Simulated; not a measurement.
**GaO$_{4}$: single-point calculation**

GaO$_{4}$ (10 atoms in the cell), computed with DFT PBE, scalar-relativistic, plane waves, PAW, spin-polarised.

The structure was made by a generator, so it may or may not be a known phase. Figures and captions count atoms from 1; the log counts them from 0 in places.

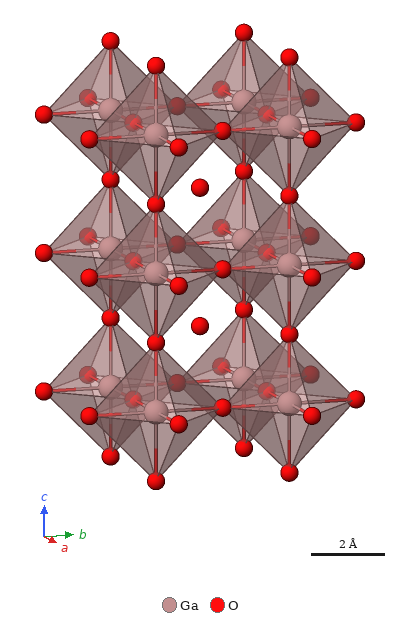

Figure 1. The structure (polyhedral view of the cell of the calculation, seen slightly off an axis; polyhedra are completed across the faces of the cell). An atom can appear more than once, as a periodic image.

Input file:
```yaml
crystal:
  lattice:
    - [3.9006107128, 0.0, 0.0]
    - [0.0, 3.9006107128, 0.0]
    - [0.0, 0.0, 7.8012214256]
  atoms:
    - { symbol: Ga, position: [0.0, 0.0, 0.0] }
    - { symbol: Ga, position: [0.0, 1.0, 0.5] }
    - { symbol: O, position: [0.5, 0.5, 0.25], spin: 2.13 }
    - { symbol: O, position: [0.5, 0.5, 0.75], spin: 2.13 }
    - { symbol: O, position: [0.5, 1.0, 0.5], spin: 1.0 }
    - { symbol: O, position: [0.5, 1.0, 1.0], spin: 1.0 }
    - { symbol: O, position: [0.0, 0.5, 0.5], spin: 1.0 }
    - { symbol: O, position: [0.0, 0.5, 0.0], spin: 1.0 }
    - { symbol: O, position: [0.0, 1.0, 0.25], spin: 1.0 }
    - { symbol: O, position: [0.0, 0.0, 0.75], spin: 1.0 }
basis:
  ecutwfc: 420
kpoints:
  mp_grid: { grid: [6, 6, 4] }
hamiltonian:
  xc: pbe
scf:
  occupations: { method: gaussian, width: 0.2 }
  lower_state_search: "off"
output:
  forces: true
  stress: true
  eigenvalues: true
  populations: true
magnetization:
  spin_polarized: true
```

Run on 1 thread of Arm Neoverse V2, 24 GiB of memory available, shared host.

Launch command:
```bash
dft run input.yaml --threads 1 --pin off --max-ram 2560MiB --backend cpu --events-out ev --progress --plain --runs-dir out
```

What the program printed:
```
Engine: dft, aarch64-unknown-linux-gnu
Pseudopotentials: kind: paw
Pseudopotential: Ga, paw, valence charge 13, recommended cutoff 420 eV (normal), Ga.paw
Pseudopotential: O, paw, valence charge 6, recommended cutoff 420 eV (normal), O.paw
Functional definition: PBE
  parameter kappa = 0.804
  parameter beta = 0.06672455060314922
  exchange = pbe_x(kappa = kappa, mu = beta*pi^2/3)
  correlation = pbe_c(beta = beta)
Crystal: 10 atoms, lattice volume = 118.694 Å³
Basis set: ecut = 420 eV, 2355 PW (Γ), exchange–correlation on 54×54×108 points (8 copies of the dense FFT grid, shifted against one another)
Bands: 53, of which v1, the nominal top of the filled ones, is band 37 counted from 1 (36 counted from 0)
Symmetry: 32 space group operations
Space group: Pm-3m (ITA 221), of the structure as read, at distance tolerance 4.9e-5 Å
Magnetic group: BNS 221.92 (UNI 1594), of the structure as read, at distance tolerance 4.9e-5 Å
k-points: 30 of 144
Non-local potential: Ga, projectors of the file, l = 0: 2, l = 1: 2, l = 2: 3, l = 3: 1
Non-local potential: O, projectors of the file, l = 0: 2, l = 1: 2, l = 2: 1
PAW form: soft (Blöchl's): semilocal exchange-correlation on the pseudo side does not see the compensation charge
PAW one-centre angular grid: Ga, 590 points (default); XC on 64 Gauss nodes
PAW one-centre angular grid: O, 110 points (default); XC on 64 Gauss nodes
Starting moments: Σ|m| = 10.26 μB on 8 of 10 sites
Initial wavefunctions: pseudopotential atomic-orbital guess
Functional: x = pbe(κ = 0.804, μ = 0.2195149727645171), c = pbe(β = 0.06672455060314922)
SCF iter   1: F=—  HF=-12087.062185 eV  |F-HF|=—  |Δ(HF+E_count)|=         —  Δρ=1.20e-1 (↑9.99e-2 ↓1.20e-1)  dr2=6.83e1  dr2_m=2.11e0  M=5.482 μB ∫|m|=5.884 μB  β_m=0.30  ethr=3.10e-3  ⟨swp⟩=5.6  Hψ=10875  notcnv=0  defer=3
preconditioner: auto → Kerker (q_TF=auto, 2.522 Å⁻¹)  [metal: Δε(μ)=0.005 eV  Ē_g=17.624 eV  σ=0.200 eV  W_gap=0.01  n_scr=38 (ndim 8)  ℏωp=29.3 eV  f_vac=0.009  D(μ)=14.44/eV (n_scr^D=202)]
spin=Collinear: Kerker preconditioning applied to the charge; magnetization (m = ρ↑ − ρ↓) channel mixes plain (no charge-response kernel on spin).
SCF iter   2: F=—  HF=-12083.134223 eV  |F-HF|=—  |Δ(HF+E_count)|=    3.93e0  Δρ=1.05e-1 (↑4.07e-2 ↓1.05e-1)  dr2=1.59e1  dr2_m=2.58e0  M=9.816 μB ∫|m|=9.916 μB  β_m=0.30  ethr=3.10e-3  ⟨swp⟩=2.5  Hψ=6506  notcnv=0  defer=433
SCF iter   3: F=—  HF=-12082.280905 eV  |F-HF|=—  |Δ(HF+E_count)|=   8.53e-1  Δρ=3.87e-2 (↑2.98e-2 ↓3.87e-2)  dr2=1.31e0  dr2_m=8.67e-1  M=10.000 μB ∫|m|=10.169 μB  β_m=1.00  ethr=3.10e-3  ⟨swp⟩=2.0  Hψ=5165  notcnv=0  defer=419
SCF iter   4: F=—  HF=-12081.961757 eV  |F-HF|=—  |Δ(HF+E_count)|=   3.19e-1  Δρ=7.61e-3 (↑7.61e-3 ↓4.92e-3)  dr2=1.25e-1  dr2_m=2.52e-2  M=10.000 μB ∫|m|=10.196 μB  β_m=0.30  ethr=1.77e-3  ⟨swp⟩=2.2  Hψ=5971  notcnv=0  defer=421
SCF iter   5: F=—  HF=-12082.082695 eV  |F-HF|=—  |Δ(HF+E_count)|=   1.21e-1  Δρ=7.52e-3 (↑5.76e-3 ↓7.52e-3)  dr2=5.11e-2  dr2_m=3.80e-2  M=10.000 μB ∫|m|=10.196 μB  β_m=0.30  ethr=1.69e-4  ⟨swp⟩=2.0  Hψ=3359  notcnv=0  defer=421
SCF iter   6: F=—  HF=-12082.162868 eV  |F-HF|=—  |Δ(HF+E_count)|=   8.02e-2  Δρ=5.60e-3 (↑5.60e-3 ↓3.15e-3)  dr2=1.25e-2  dr2_m=1.67e-2  M=10.000 μB ∫|m|=10.199 μB  β_m=0.30  ethr=6.90e-5  ⟨swp⟩=2.0  Hψ=5125  notcnv=0  defer=421
SCF iter   7: F=—  HF=-12082.189838 eV  |F-HF|=—  |Δ(HF+E_count)|=   2.70e-2  Δρ=4.92e-3 (↑3.20e-3 ↓4.92e-3)  dr2=4.45e-3  dr2_m=1.75e-2  M=10.000 μB ∫|m|=10.200 μB  β_m=0.30  ethr=1.69e-5  ⟨swp⟩=2.0  Hψ=4415  notcnv=0  defer=421
SCF iter   8: F=—  HF=-12082.210257 eV  |F-HF|=—  |Δ(HF+E_count)|=   2.04e-2  Δρ=4.17e-3 (↑2.42e-3 ↓4.17e-3)  dr2=6.17e-3  dr2_m=1.15e-2  M=10.000 μB ∫|m|=10.203 μB  β_m=0.30  ethr=6.01e-6  ⟨swp⟩=1.8  Hψ=3690  notcnv=0  defer=421
SCF iter   9: F=—  HF=-12082.220950 eV  |F-HF|=—  |Δ(HF+E_count)|=   1.07e-2  Δρ=2.01e-3 (↑2.01e-3 ↓1.62e-3)  dr2=6.09e-4  dr2_m=3.43e-3  M=10.000 μB ∫|m|=10.206 μB  β_m=0.30  ethr=6.01e-6  ⟨swp⟩=2.5  Hψ=4607  notcnv=0  defer=421
Mixer restart at iter 9: flushing history
spin-set hold released at iteration 9 (site moments contracting): the magnetisation degrees of freedom join the quasi-Newton model from the next iteration; the mixer history was flushed
SCF iter  10: F=—  HF=-12082.225808 eV  |F-HF|=—  |Δ(HF+E_count)|=   4.86e-3  Δρ=2.33e-3 (↑1.44e-3 ↓2.33e-3)  dr2=2.07e-3  dr2_m=3.74e-3  M=10.000 μB ∫|m|=10.207 μB  β_m=0.65  ethr=8.23e-7  ⟨swp⟩=2.1  Hψ=4218  notcnv=0  defer=420
SCF iter  11: F=—  HF=-12082.230137 eV  |F-HF|=—  |Δ(HF+E_count)|=   4.33e-3  Δρ=8.31e-4 (↑8.31e-4 ↓6.10e-4)  dr2=2.12e-4  dr2_m=4.80e-4  M=10.000 μB ∫|m|=10.211 μB  β_m=0.81  ethr=8.23e-7  ⟨swp⟩=2.0  Hψ=4384  notcnv=0  defer=420
SCF iter  12: F=—  HF=-12082.230914 eV  |F-HF|=—  |Δ(HF+E_count)|=   7.77e-4  Δρ=5.06e-4 (↑2.48e-4 ↓5.06e-4)  dr2=2.42e-4  dr2_m=1.40e-4  M=10.000 μB ∫|m|=10.213 μB  β_m=0.83  ethr=2.87e-7  ⟨swp⟩=2.2  Hψ=4905  notcnv=0  defer=420
SCF iter  13: F=—  HF=-12082.231092 eV  |F-HF|=—  |Δ(HF+E_count)|=   1.78e-4  Δρ=4.45e-4 (↑9.65e-5 ↓4.45e-4)  dr2=3.51e-4  dr2_m=4.37e-5  M=10.000 μB ∫|m|=10.214 μB  β_m=0.58  ethr=2.87e-7  ⟨swp⟩=2.4  Hψ=4437  notcnv=0  defer=420
SCF iter  14: F=—  HF=-12082.231074 eV  |F-HF|=—  |Δ(HF+E_count)|=   1.84e-5  Δρ=5.68e-5 (↑2.77e-5 ↓5.68e-5)  dr2=3.38e-6  dr2_m=1.04e-6  M=10.000 μB ∫|m|=10.215 μB  β_m=0.75  ethr=2.87e-7  ⟨swp⟩=1.4  Hψ=2899  notcnv=0  defer=420
SCF iter  15: F=—  HF=-12082.230480 eV  |F-HF|=—  |Δ(HF+E_count)|=   5.94e-4  Δρ=3.65e-5 (↑1.52e-5 ↓3.65e-5)  dr2=1.42e-6  dr2_m=3.72e-7  M=10.000 μB ∫|m|=10.215 μB  β_m=0.72  ethr=4.57e-9  ⟨swp⟩=2.0  Hψ=5056  notcnv=0  defer=420
SCF iter  16: F=-12082.230481 eV  HF=-12082.230480 eV  |F-HF|=9.76e-8  |Δ(HF+E_count)|=   3.15e-7  Δρ=4.51e-6 (↑3.93e-6 ↓4.51e-6)  dr2=3.98e-8  dr2_m=5.02e-9  M=10.000 μB ∫|m|=10.215 μB  ethr=1.35e-10  ⟨swp⟩=10.4  Hψ=15180  notcnv=0
SCF 1 converged in 16 iterations: F = -12082.230481 eV  dr2 = 3.98e-8
  greatest PAW one-centre occupation: 0.998 electrons in one spin orbital (limit 2), on the Ga atom at site 1 (counted from 0), in its partial waves of l = 2
```

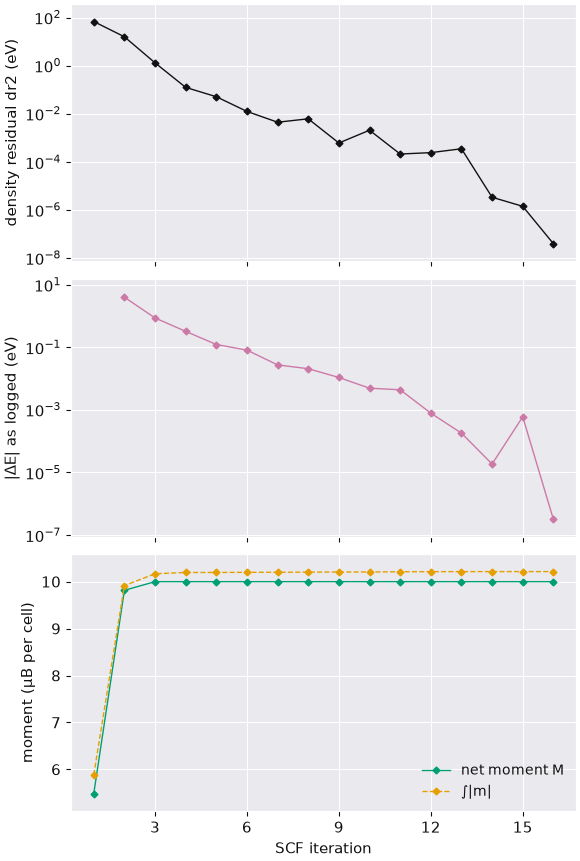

Figure 2. Convergence of the self-consistent field: density residual dr2, size of the energy change and magnetic moment against the SCF iteration. The residual comes down, with one marked jump up, by a factor of about 3, at step 10. The net moment goes from 5.5 to 10.0 μB per cell.

```
SCF converged after 16 iterations
Magnetization: 10.0000 μB (42.0000 up, 32.0000 down)
Absolute magnetization: 10.2035 μB (∫|ρ↑−ρ↓|, with the PAW one-centre terms)
Spin contamination: 0.0406 ħ² per cell (⟨S²⟩ above its minimum at these occupations)
Per-site moments (μB) at R_I (Å): [(-0.011689143561540367, 0.8045009595149998), (-0.011689143561540554, 0.804500959515), (1.9398805257983365, 1.1377361678882811), (1.939880525798337, 1.1377361678882811), (0.9076361463655728, 0.804500959515), (0.907636146365573, 0.804500959515), (0.9076361463655737, 0.804500959515), (0.9076361463655739, 0.804500959515), (0.9076990797241502, 0.804500959515), (0.9076990797241501, 0.8045009595149998)]
Free energy (F): -12082.230481 eV
Harris-Foulkes:  -12082.230480 eV  (|F-HF|=9.76e-8)
Internal energy: -12082.121282 eV  (E = F + TS)
E sigma→0 (E₀):  -12082.175881 eV
Entropy (-TS):   -0.109199 eV (-10.920 meV/atom)
Fermi energy:    3.401778 eV
--- Per-component energies (eV) ---
  E_band       = -366.883883
  E_kinetic    = 1583.866269
  E_local      = -7026.230585  (includes V_loc(G=0)·N_el)
  E_nonlocal   = 1264.683352
  E_hartree    = 2895.514323
  E_xc         = -704.634007
  E_vxc        = -838.077927  (∫ρ·V_xc dr)
  E_paw        = -5260.319788  (= ΣΔE_a)
  E_vpaw       = -1142.170747  (= ΣTr[D̂ρ^β])
  E_aug_tail   = 0.018632  (compensation charges beyond the density's cutoff)
  E_ewald      = -4835.019478
  E_smearing   = -0.109199  (= −TS)
  E_closure    = 0.000000  (closes the sum)
  Σ components = -12082.230481   (vs F -12082.230481, Δ=0.00e0)
--- Forces (eV/Å), atoms counted from 1 ---
  atom   1  Ga     0.00000000     0.00000000     0.00000000
  atom   2  Ga     0.00000000     0.00000000     0.00000000
  atom   3  O      0.00000000     0.00000000     0.00000000
  atom   4  O      0.00000000     0.00000000     0.00000000
  atom   5  O      0.00000000    -0.00000000     0.00000000
  atom   6  O      0.00000000    -0.00000000     0.00000000
  atom   7  O      0.00000000    -0.00000000     0.00000000
  atom   8  O      0.00000000    -0.00000000     0.00000000
  atom   9  O      0.00000000     0.00000000     0.00000000
  atom  10  O      0.00000000     0.00000000     0.00000000
  max |Σ_I F_I| component: 6.25e-29 eV/Å
--- Stress (GPa, compression-positive) ---
        0.007778      -0.000000       0.000000
       -0.000000       0.007778       0.000000
        0.000000       0.000000       0.017836
  P = ⅓ Tr σ = 0.0111 GPa (0.111 kbar)
--- Band table (eV; the first three rows and the last of 60) ---
  k-point 0 ↑: bands = ["-15.8497", "-15.0999", "-14.9382", "-14.2878", "-14.1934", "-14.1933", "-14.1778", "-13.9942", "-9.3203", "-9.1168", "-9.1168", "-9.0762", "-9.0761", "-9.0761", "-9.0754", "-8.3274", "-8.3273", "-8.3252", "-1.8725", "-1.8725", "-1.8722", "-1.2343", "-1.2343", "-0.6965", "-0.0432", "-0.0432", "0.3440", "0.4126", "0.4144", "0.4144", "0.5326", "1.2579", "1.4781", "1.4781", "1.4796", "1.6660", "1.6660", "1.7002", "1.7002", "2.1986", "2.1986", "2.1991", "6.9209", "10.1460", "13.8307", "14.5117", "16.6945", "16.7481", "16.7492", "17.8083", "17.8083", "18.1443", "18.3332"]
  k-point 1 ↑: bands = ["-15.7855", "-15.3397", "-14.7082", "-14.3201", "-14.1911", "-14.1854", "-14.1800", "-14.0326", "-9.1798", "-9.1110", "-9.1110", "-9.0821", "-9.0821", "-9.0761", "-9.0755", "-8.4798", "-8.3271", "-8.3256", "-1.8017", "-1.8017", "-1.7260", "-1.3649", "-1.3649", "-0.9229", "0.0760", "0.0760", "0.2444", "0.3720", "0.3858", "0.3858", "0.9247", "1.2889", "1.4471", "1.4586", "1.4586", "1.5262", "1.5262", "1.8712", "1.8712", "1.9891", "2.1565", "2.1565", "7.3298", "9.5386", "14.0310", "14.7246", "16.4048", "16.7174", "16.9479", "17.8782", "17.8782", "18.0572", "18.4265"]
  k-point 2 ↑: bands = ["-15.6043", "-15.6043", "-14.4680", "-14.4680", "-14.1855", "-14.1855", "-14.1176", "-14.1176", "-9.0966", "-9.0966", "-9.0966", "-9.0966", "-9.0757", "-9.0757", "-8.8357", "-8.8357", "-8.3263", "-8.3263", "-1.6088", "-1.6088", "-1.6088", "-1.6088", "-1.3564", "-1.3564", "0.2727", "0.2727", "0.2727", "0.2727", "0.2848", "0.2848", "1.3672", "1.3672", "1.4505", "1.4505", "1.4505", "1.4505", "1.4954", "1.4954", "2.0401", "2.0401", "2.0401", "2.0401", "8.3522", "8.3522", "14.5120", "14.5120", "16.5037", "16.5037", "17.4658", "17.4658", "18.0875", "18.0875", "18.0875"]
  k-point 29 ↓: bands = ["-12.9289", "-12.9289", "-12.6231", "-12.6231", "-12.6231", "-12.6231", "-11.2755", "-11.2755", "-9.5012", "-9.5012", "-9.1499", "-9.1499", "-9.1389", "-9.1389", "-9.1366", "-9.1366", "-9.1366", "-9.1366", "-3.6994", "-3.6994", "1.1236", "1.1236", "1.1347", "1.1347", "1.1347", "1.1347", "1.7961", "1.7961", "3.1134", "3.1134", "3.9438", "3.9438", "3.9438", "3.9438", "4.2343", "4.2343", "4.5019", "4.5019", "4.6377", "4.6377", "4.6377", "4.6377", "13.1615", "13.1615", "14.2501", "14.2501", "14.2501", "14.2501", "16.2082", "16.2082", "18.2620", "18.2620", "19.9141"]
--- Löwdin populations: 10 sites ---
  site symbol       q [e]    m [muB]
     0     Ga     11.9989    -0.1121
     1     Ga     11.9989    -0.1121
     2      O      5.9644     1.9769
     3      O      5.9644     1.9769
     4      O      6.3125     1.0509
     5      O      6.3125     1.0509
     6      O      6.3125     1.0509
     7      O      6.3125     1.0509
     8      O      6.3123     1.0511
     9      O      6.3123     1.0511
  spilling = 0.002686 (of n_electrons = 74.000000)
```

File populations.tsv:
```
# site	symbol	l	j	q_up	q_dn
# orbitals = lowdin
# n_electrons = 74.000000
# spilling = 0.002686
0	Ga	0_4S	-	0.338562	0.369712
0	Ga	1_4P	-	0.608709	0.694855
0	Ga	2_3D	-	4.996134	4.990938
1	Ga	0_4S	-	0.338562	0.369712
1	Ga	1_4P	-	0.608709	0.694855
1	Ga	2_3D	-	4.996134	4.990938
2	O	0_2S	-	0.983970	0.980125
2	O	1_2P	-	2.986700	1.013637
3	O	0_2S	-	0.983970	0.980125
3	O	1_2P	-	2.986700	1.013637
4	O	0_2S	-	0.889642	0.878634
4	O	1_2P	-	2.792074	1.752134
5	O	0_2S	-	0.889642	0.878634
5	O	1_2P	-	2.792074	1.752134
6	O	0_2S	-	0.889642	0.878634
6	O	1_2P	-	2.792074	1.752134
7	O	0_2S	-	0.889642	0.878634
7	O	1_2P	-	2.792074	1.752134
8	O	0_2S	-	0.889645	0.878631
8	O	1_2P	-	2.792074	1.751977
9	O	0_2S	-	0.889645	0.878631
9	O	1_2P	-	2.792074	1.751977
```

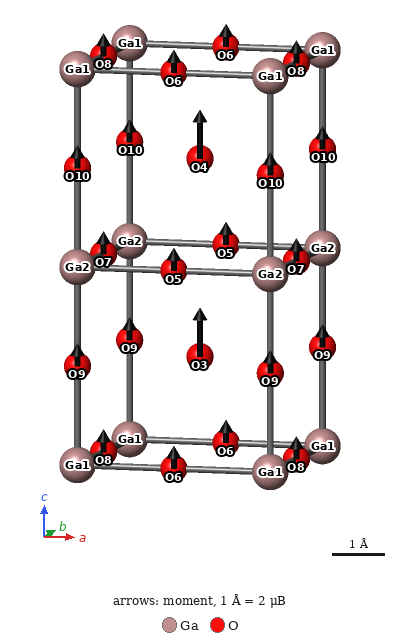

Figure 3. Magnetic moments of the sites as black arrows (ball-and-stick view of the cell of the calculation, seen slightly off an axis; atoms are numbered from 1 in the order of the input); small moments hardly show. The run is collinear, so the axis drawn is arbitrary. Site moments: O3, O4 (1.94 μB); O5, O6, O7, O8, O9, O10 (0.91 μB). They are counted near the atoms and needn't add up to the moment of the cell.

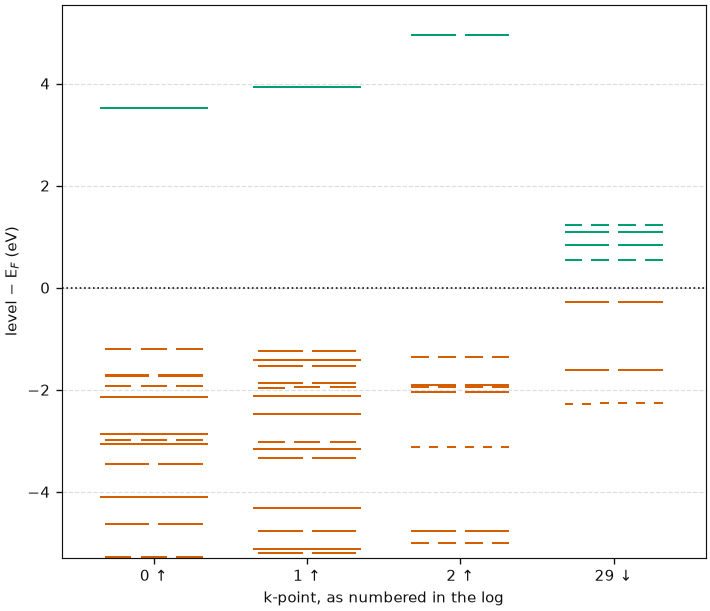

Figure 4. Kohn–Sham levels near the Fermi level (dotted) at the few k-points that the log prints; levels within 0.02 eV of each other stand side by side. The system is metallic on the full mesh.

Summary:

```csv
quantity,value
outcome,converged
space group (tolerance 0.01 Å),Pm-3m (221)
electrons treated,74
free energy,−12082.2305 eV
Fermi energy,3.402 eV
gap on the k-point mesh,none (metallic)
net moment of the cell,10.00 μB
integrated absolute moment,10.20 μB
pressure,0.01 GPa
largest force (length of the vector),under 0.001 eV/Å
wall time,36 s
peak memory,0.53 GiB
```
